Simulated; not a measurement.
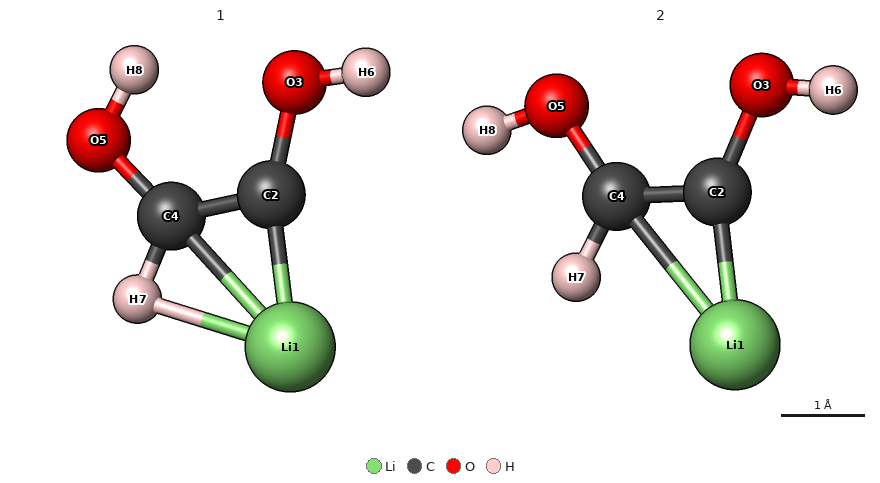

Two geometries of C2H3LiO2, drawn at one scale. One is the start of a relaxation, the other its converged end. Style: ball-and-stick. Shown at a tilt.

Computed with RKS BHLYP/6-31G* in the program. Settings: no spin polarisation; force threshold 0.02 eV/Å; at most 50 steps.

Q: Which geometry has the lower energy?

A: Structure 1 is the relaxed one. The run was meant to prepare an end point of a later path (hydrogen shift) calculation, from a guessed geometry; whether the relaxed structure still is that end point isn't judged here. H8 moves most after the best rigid fit: 1.35 Å. Largest moves by element: H 1.35 Å, O 0.47 Å, C 0.25 Å, Li 0.07 Å. Among the contacts that change: Li1–H7 2.301 → 2.143 Å, Li1–C4 2.447 → 2.293 Å, C4–O5 1.391 → 1.367 Å, C2–O3 1.405 → 1.386 Å. Bond angles that change, for instance: Li1–C2–O3 148.1° → 159.3°, Li1–C2–C4 97.4° → 89.1°, Li1–C4–C2 49.7° → 55.0°. Over 30 accepted moves (36 points after the start) the energy falls by 8.82 kcal/mol. Largest force component: 1.1 eV/Å at the start, 0.013 eV/Å at the end. The line search rejected the trial steps at points 7, 11, 14, 17, 25, 29 of the run, counted from 0. The forces were under the threshold at step 8 (counted from 0), but the run went on from there.

The BHLYP/6-31G* relaxation behind this (8 atoms in its input) took 2.4 min of wall time on one thread of Intel Xeon at 2.7 GHz, with a peak memory of 0.16 GiB. Command: `dft run input.yaml --threads 1 --pin off --max-ram 2048MiB --backend cpu --events-out ev --progress --plain --runs-dir out`. The host was shared, so the time is rough. The program was a development build.
